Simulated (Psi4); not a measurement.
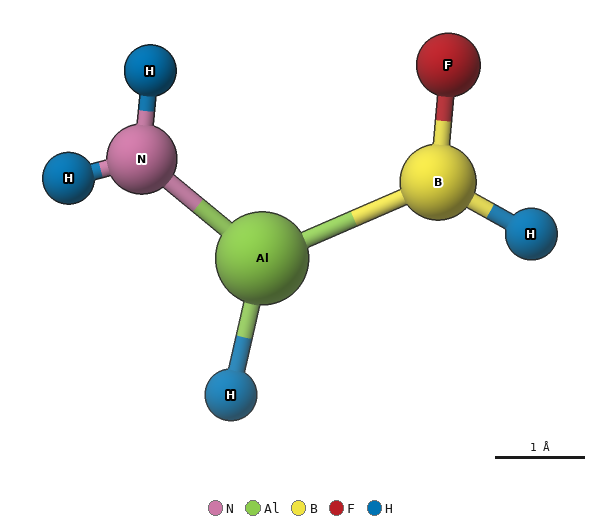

Figure 1. The input geometry (ball-and-stick view, seen on its broad side). Sticks mark near contacts. Bond lengths as drawn: Al–B 2.17 Å, Al–H 1.59 Å, Al–N 1.77 Å, B–F 1.33 Å, B–H 1.21 Å and H–N 0.86 to 1.01 Å.

## AlBNH4F: single-point calculation

System: AlBNH4F.
Method: HF/def2-SVP, RHF (Psi4 1.11).

## Log
```
=> Loading Basis Set <=

    Name: DEF2-SVP
    Role: ORBITAL
    Keyword: BASIS

         ---------------------------------------------------------
                                   SCF
                              RHF Reference
                        1 Threads,   1525 MiB Core
         ---------------------------------------------------------

  ==> Geometry <==

    Molecular point group: c1
    Full point group: C1

    Geometry (in Angstrom), charge = 0, multiplicity = 1:

       Center              X                  Y                   Z               Mass
    ------------   -----------------  -----------------  -----------------  -----------------
         N           -1.096772604401     1.538141113291     0.416354623678    14.003074004430
         AL           0.296527395599     0.547341113291     0.875254623678    26.981538530000
         B            0.762127395599    -1.138458886709    -0.407645376322    11.009305360000
         F           -0.039772604401    -1.392858886709    -1.437245376322    18.998403162730
         H           -1.377782604401     2.228426113291     0.838209623678     1.007825032230
         H           -1.676372604401     1.363641113291    -0.389445376322     1.007825032230
         H            1.087527395599     0.979641113291     2.184454623678     1.007825032230
         H            1.691327395599    -1.903658886709    -0.304145376322     1.007825032230

  Running in c1 symmetry.

  Rotational constants: A =      0.38325  B =      0.10262  C =      0.08096 [cm^-1]
  Rotational constants: A =  11489.67606  B =   3076.60689  C =   2427.15855 [MHz]
  Nuclear repulsion =  129.579451069723945

  Charge       = 0
  Multiplicity = 1
  Electrons    = 38
  Nalpha       = 19
  Nbeta        = 19

  ==> Algorithm <==

  SCF Algorithm Type is DF.
  DIIS enabled.
  MOM disabled.
  Fractional occupation disabled.
  Guess Type is SAD.
  Energy threshold   = 1.00e-06
  Density threshold  = 1.00e-06
  Integral threshold = 1.00e-12

  ==> Primary Basis <==

  Basis Set: DEF2-SVP
    Blend: DEF2-SVP
    Number of shells: 38
    Number of basis functions: 80
    Number of Cartesian functions: 84
    Spherical Harmonics?: true
    Max angular momentum: 2

   => Loading Basis Set <=

    Name: (DEF2-SVP AUX)
    Role: JKFIT
    Keyword: DF_BASIS_SCF

  ==> Integral Setup <==

  DFHelper Memory: AOs need 0.022 GiB; user supplied 1.118 GiB.
  SCF_SUBTYPE=INCORE selected. In-core MEM_DF algorithm will be used.
  Using in-core AOs.

  ==> MemDFJK: Density-Fitted J/K Matrices <==

    J tasked:                   Yes
    K tasked:                   Yes
    wK tasked:                   No
    Memory [MiB]:              1144
    Algorithm:                 Core
    Schwarz Cutoff:           1E-12
    Mask sparsity (%):       3.9375
    Fitting Condition:        1E-10

   => Auxiliary Basis Set <=

  Basis Set: (DEF2-SVP AUX)
    Blend: DEF2-UNIVERSAL-JKFIT
    Number of shells: 137
    Number of basis functions: 429
    Number of Cartesian functions: 510
    Spherical Harmonics?: true
    Max angular momentum: 4

  Minimum eigenvalue in the overlap matrix is 1.1288685614E-02.
  Reciprocal condition number of the overlap matrix is 2.3113612063E-03.
    Using symmetric orthogonalization.

  ==> Pre-Iterations <==

  SCF Guess: Superposition of Atomic Densities via on-the-fly atomic UHF (no occupation information).

   -------------------------
    Irrep   Nso     Nmo
   -------------------------
     A         80      80
   -------------------------
    Total      80      80
   -------------------------

  ==> Iterations <==

                           Total Energy        Delta E     RMS |[F,P]|

   @DF-RHF iter SAD:  -421.42071053944841   -4.21421e+02   0.00000e+00
   @DF-RHF iter   1:  -422.50603078284308   -1.08532e+00   6.54891e-03 DIIS/ADIIS
   @DF-RHF iter   2:  -422.58996506601284   -8.39343e-02   3.87968e-03 DIIS/ADIIS
   @DF-RHF iter   3:  -422.62914697517158   -3.91819e-02   3.89904e-04 DIIS/ADIIS
   @DF-RHF iter   4:  -422.62992362725100   -7.76652e-04   7.83301e-05 DIIS
   @DF-RHF iter   5:  -422.62994870775253   -2.50805e-05   2.96868e-05 DIIS
   @DF-RHF iter   6:  -422.62995166105281   -2.95330e-06   6.64407e-06 DIIS
   @DF-RHF iter   7:  -422.62995205097354   -3.89921e-07   1.90991e-06 DIIS
   @DF-RHF iter   8:  -422.62995209413253   -4.31590e-08   4.01007e-07 DIIS
  Energy and wave function converged.

  ==> Post-Iterations <==

    Orbital Energies [Eh]
    ---------------------

    Doubly Occupied:

       1A    -58.426328     2A    -26.288421     3A    -15.508580
       4A     -7.658000     5A     -4.864863     6A     -3.183698
       7A     -3.181260     8A     -3.180361     9A     -1.581025
      10A     -1.123897    11A     -0.774997    12A     -0.694822
      13A     -0.668905    14A     -0.664343    15A     -0.606110
      16A     -0.567578    17A     -0.461871    18A     -0.400999
      19A     -0.375537

    Virtual:

      20A      0.043552    21A      0.135019    22A      0.153692
      23A      0.158009    24A      0.209941    25A      0.247121
      26A      0.272158    27A      0.285738    28A      0.311815
      29A      0.345167    30A      0.414590    31A      0.475474
      32A      0.519419    33A      0.523877    34A      0.551042
      35A      0.584731    36A      0.629555    37A      0.675363
      38A      0.680754    39A      0.748050    40A      0.817143
      41A      0.880152    42A      0.887970    43A      0.974375
      44A      0.998671    45A      1.073860    46A      1.121687
      47A      1.145022    48A      1.215903    49A      1.233763
      50A      1.284375    51A      1.378140    52A      1.405882
      53A      1.560805    54A      1.578258    55A      1.591833
      56A      1.637966    57A      1.695622    58A      1.829401
      59A      1.887561    60A      1.905682    61A      1.940002
      62A      1.953213    63A      2.051716    64A      2.147663
      65A      2.198946    66A      2.267240    67A      2.368316
      68A      2.557319    69A      2.775382    70A      2.834242
      71A      2.866087    72A      3.067596    73A      3.255440
      74A      3.468770    75A      3.494838    76A      3.607112
      77A      3.715814    78A      3.816364    79A      3.983554
      80A      4.203270

    Final Occupation by Irrep:
              A
    DOCC [    19 ]
    NA   [    19 ]
    NB   [    19 ]

  @DF-RHF Final Energy:  -422.62995209413253

   => Energetics <=

    Nuclear Repulsion Energy =            129.5794510697239446
    One-Electron Energy =                -843.9955794903257811
    Two-Electron Energy =                 291.7861763264692740
    Total Energy =                       -422.6299520941325341

Computation Completed

Properties will be evaluated at   0.000000,   0.000000,   0.000000 [a0]

Properties computed using the SCF density matrix

 Multipole Moments:

 ------------------------------------------------------------------------------------
     Multipole            Electronic (a.u.)      Nuclear  (a.u.)        Total (a.u.)
 ------------------------------------------------------------------------------------

 L = 1.  Multiply by 2.5417464519 to convert [e a0] to [Debye]
 Dipole X            :          1.0509478           -1.2191927           -0.1682448
 Dipole Y            :         -4.1252625            4.3887893            0.2635268
 Dipole Z            :         -3.0407523            3.1150826            0.0743303
 Magnitude           :                                                    0.3213685

 ------------------------------------------------------------------------------------

	total time  =          1 seconds =       0.02 minutes
```

## Standard output
```
E = -422.629952094
CURRENT ENERGY                                   -422.6299520941
CURRENT REFERENCE ENERGY                         -422.6299520941
DD SOLVATION ENERGY                                 0.0000000000
HF KINETIC ENERGY                                 422.5030766108
HF POTENTIAL ENERGY                              -845.1330287049
HF TOTAL ENERGY                                  -422.6299520941
HF VIRIAL RATIO                                     2.0003002948
NUCLEAR REPULSION ENERGY                          129.5794510697
ONE-ELECTRON ENERGY                              -843.9955794903
PCM POLARIZATION ENERGY                             0.0000000000
PE ENERGY                                           0.0000000000
SCF ITERATION ENERGY                             -422.6299520941
SCF ITERATIONS                                      8.0000000000
SCF TOTAL ENERGY                                 -422.6299520941
TWO-ELECTRON ENERGY                               291.7861763265
```

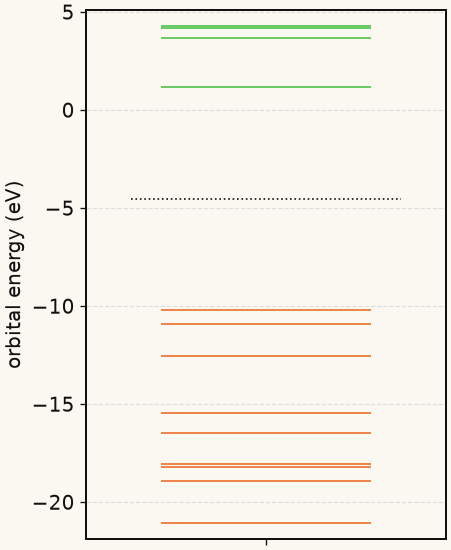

Figure 2. Orbital energies near the frontier; the dotted line parts filled from empty levels, and levels within 0.02 eV of each other stand side by side. Highest filled −10.22 eV, lowest empty 1.19 eV, 11.41 eV apart.

This output came from the following input.

## The input (calc.py)
```python
import psi4

psi4.set_memory('1600 MB')
psi4.set_num_threads(1)
psi4.core.set_output_file('output.dat', False)

with open('albfh4n.xyz') as f:
    atoms = ''.join(f.readlines()[2:])
geom = psi4.geometry('0 1\n' + atoms + 'symmetry c1')

energy_value, wavefunction = psi4.energy("scf/def2-SVP", return_wfn=True)
print('E =', round(energy_value, 9))
for k, v in sorted(psi4.core.scalar_variables().items()):
    print(f'{k:45s} {v:18.10f}')
```

## File albfh4n.xyz
```
8
AlBFH4N
N     -1.084490     1.359815     0.252545
Al     0.308810     0.369015     0.711445
B      0.774410    -1.316785    -0.571455
F     -0.027490    -1.571185    -1.601055
H     -1.365500     2.050100     0.674400
H     -1.664090     1.185315    -0.553255
H      1.099810     0.801315     2.020645
H      1.703610    -2.081985    -0.467955
```

Launched with:
```bash
python calc.py
```

## Results in brief

| quantity | value |
| --- | --- |
| outcome | converged |
| total energy | −422.629952 hartree |
| basis functions | 80 |
| HOMO | −10.22 eV |
| LUMO | 1.19 eV |
| dipole moment | 0.82 D |
| hardware | 1 thread of Intel Xeon @ 2.90GHz (Ice Lake), 32 GiB of memory available, shared host |
| wall time | 1.9 s |
| peak memory | 0.21 GiB |
